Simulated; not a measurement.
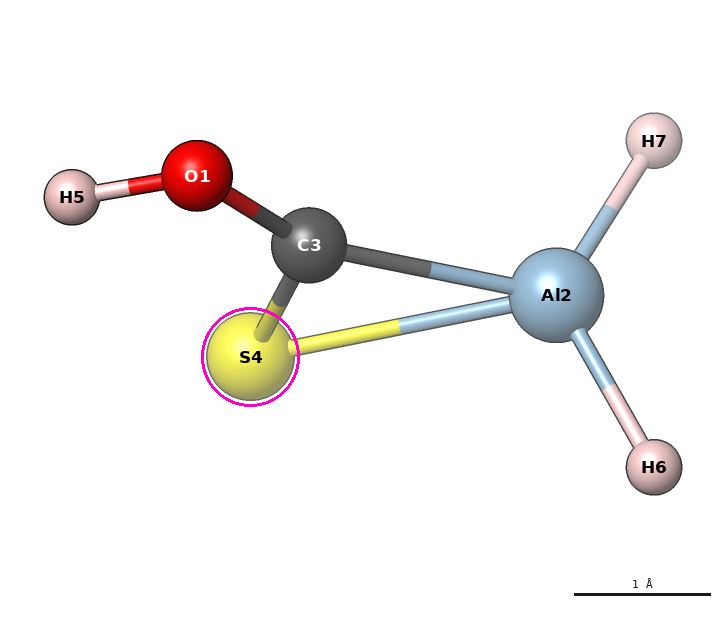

Orthographic view. Distant atoms are faded towards the background colour. The geometry was computed by an optimisation with PBE0-D4/def2-TZVP. No frequency run is at hand to confirm it as a minimum.

> Name the neighbours of the circled atom.

The circled atom is S4; it is bonded to Al2, C3.

> What is the shortest path along bonds from the circled atom to H5?

S4–C3–O1–H5, 3 bonds; through space the two are 2.65 Å apart.

> Of C3 and S4, which is nearer the viewer?

C3; the bond to S4 points away from the viewer, so it looks shorter than its 1.66 Å.

Timing: the PBE0-D4/def2-TZVP run behind this (7 atoms in its input) took 12 s of wall time on 2 threads of Intel Xeon 6975P-C. The host was shared with other jobs. The program was a development build.
